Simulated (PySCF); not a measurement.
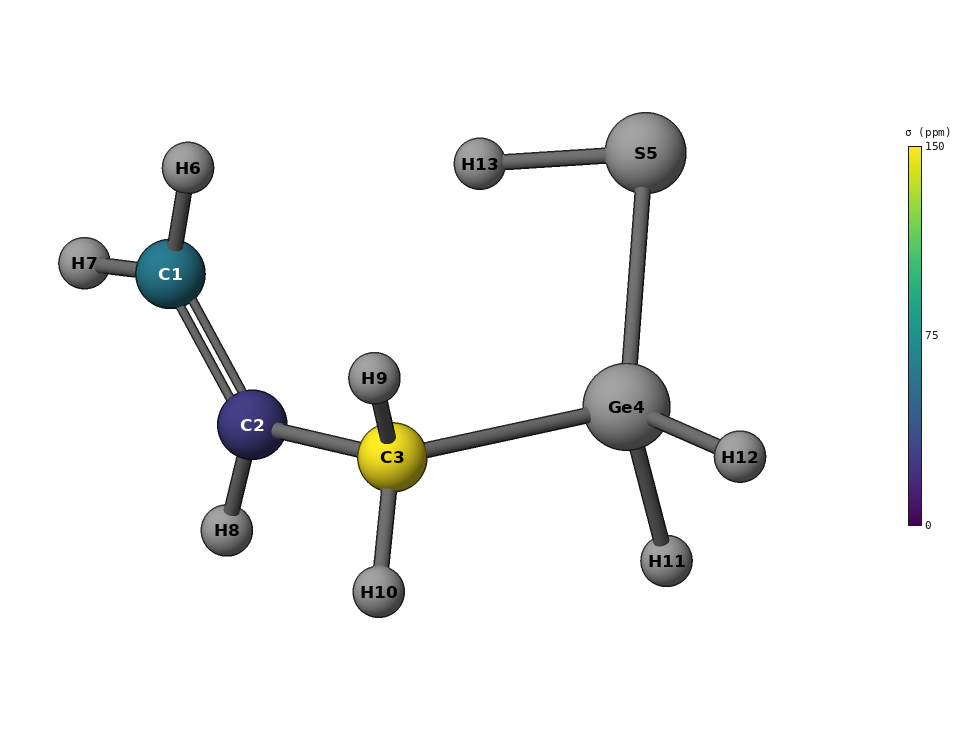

Atoms are coloured by their isotropic NMR shieldings (C only, the others grey). Geometry: a distorted geometry made from a computed GFN2-xTB structure, not a minimum. Level of theory: GIAO PBE0/pcSseg-1 NMR shielding, non-relativistic, gas phase (PySCF 2.14.0).

List the isotropic NMR shieldings of the C atoms.

```json
{"atom": "C1", "σ (ppm)": "60.5"}
{"atom": "C2", "σ (ppm)": "27.5"}
{"atom": "C3", "σ (ppm)": "149.0"}
```

Cost: the PBE0/pcSseg-1 NMR shielding run behind this (13 atoms in its input) took 19 s on one thread (processor not recorded).
